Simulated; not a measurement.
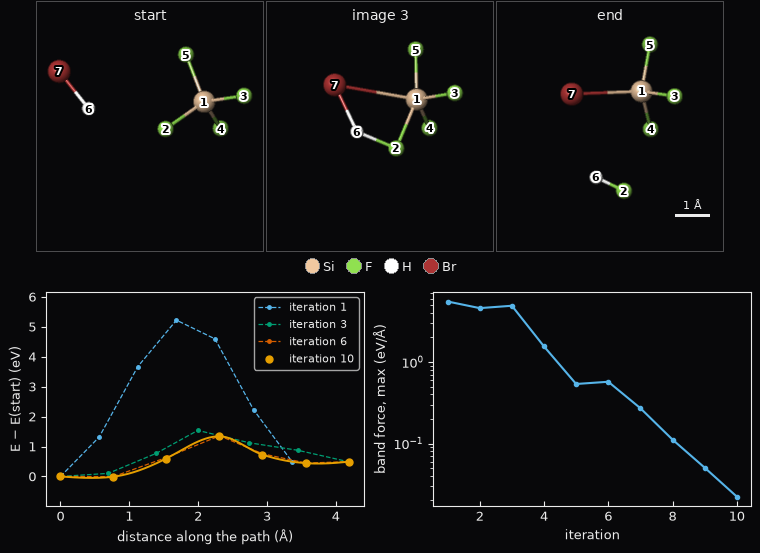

NEB run on SiHBrF4, made up of SiF4 and HBr. Images are numbered from 0 (start) to 6 (end). The plot follows the band through its iterations. Style: ball-and-stick. Shown from a free direction.

Theory: RKS PBE0-D4/def2-SVP. Set-up: 5 movable images; climbing image.

**Judge this run.**

The run is converged, with reservations. The band converged in 10 iterations. The largest component of the band force went from 5.5 to 0.022 eV/Å. The climbing image converged on the top of the path. The largest force component is 1.03 eV/Å at the start and 0.94 eV/Å at the end; unless such forces sit on atoms held in place, that end is no minimum, and the barrier measured from it can be far off. The first iteration put the highest image at 5.22 eV. Relative to the start the highest point is image 3 at +1.34 eV and the end lies at +0.50 eV, but the profile dips to +0.45 eV at image 5 on the way, so an end point isn't at the bottom of its valley along this path.

Limits of the set-up: the start holds two separate molecules, 2.4 Å apart at their closest, whose relative position is a soft coordinate.

Cost: 60 s on 8 threads of Arm Neoverse V2 (shared host).
